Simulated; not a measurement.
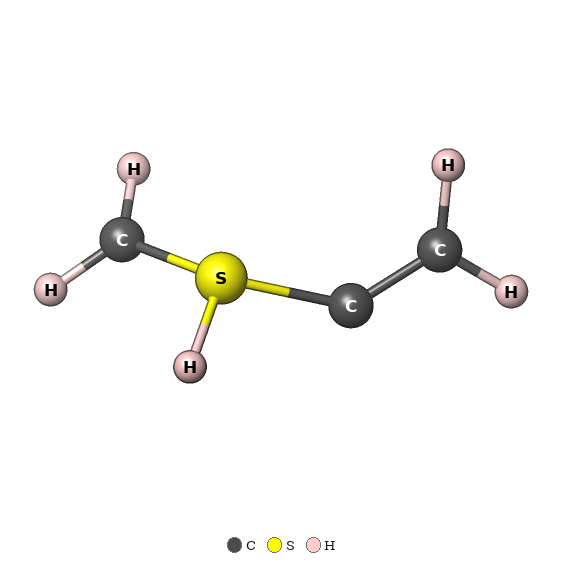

Simulated data, not a measurement (program: the program).

Every bond is drawn as one stick, whatever its order.

Charge +1, singlet.

**Count the atoms of each element.**

C₃H₅S⁺, 9 atoms: 3 carbon, 5 hydrogen and 1 sulfur.

**Count the bonded pairs by element.**

4 C–H, 2 C–S, 1 S–H, 1 C–C. Sticks follow a distance rule.

**What is the point group of this geometry?**

C1.

The PBE0-D4/def2-TZVP run behind this (9 atoms in its input) needed 46 s on 2 threads of Intel Xeon Platinum 8375C. The host was shared with other jobs. The program was a development build.
